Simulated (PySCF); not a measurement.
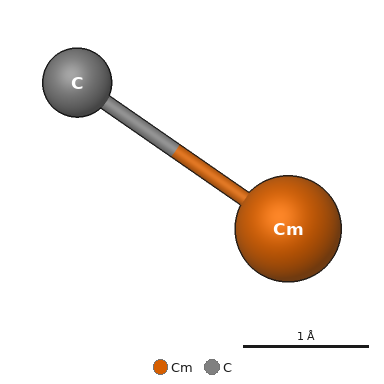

A diatomic species, drawn at its BHandHLYP/ANO-RCC-VDZP (UKS) bond length. The species is neutral and a spin multiplicity 11. Singly occupied orbitals: π↑↑↑ δ↑↑ φ↑↑ σ↑↑↑. Program: PySCF 2.14.0; spin-free X2C-1e, Gaussian nucleus.

Give the equilibrium distance, the harmonic wavenumber and the dissociation energy to ground-configuration atoms with BHandHLYP/ANO-RCC-VDZP (UKS); BLYP/ANO-RCC-VDZP (UKS); HF/ANO-RCC-VDZP (ROHF); MP2/ANO-RCC-VDZP (ROHF); PBE0/ANO-RCC-VDZP (UKS); SCS-MP2/ANO-RCC-VDZP (ROHF); r2SCAN/ANO-RCC-VDZP (UKS); wB97X/ANO-RCC-VDZP (UKS).

The species is CCm.

```csv
level,r_e (Å),ω_e (cm⁻¹),D_e (eV)
BHandHLYP/ANO-RCC-VDZP (UKS),2.061,740,2.59
BLYP/ANO-RCC-VDZP (UKS),2.096,658,3.53
HF/ANO-RCC-VDZP (ROHF),2.078,753,1.43
MP2/ANO-RCC-VDZP (ROHF),2.034,757,3.26
PBE0/ANO-RCC-VDZP (UKS),2.052,733,3.56
SCS-MP2/ANO-RCC-VDZP (ROHF),2.048,743,2.75
r2SCAN/ANO-RCC-VDZP (UKS),2.063,708,3.88
wB97X/ANO-RCC-VDZP (UKS),2.056,744,2.70
```
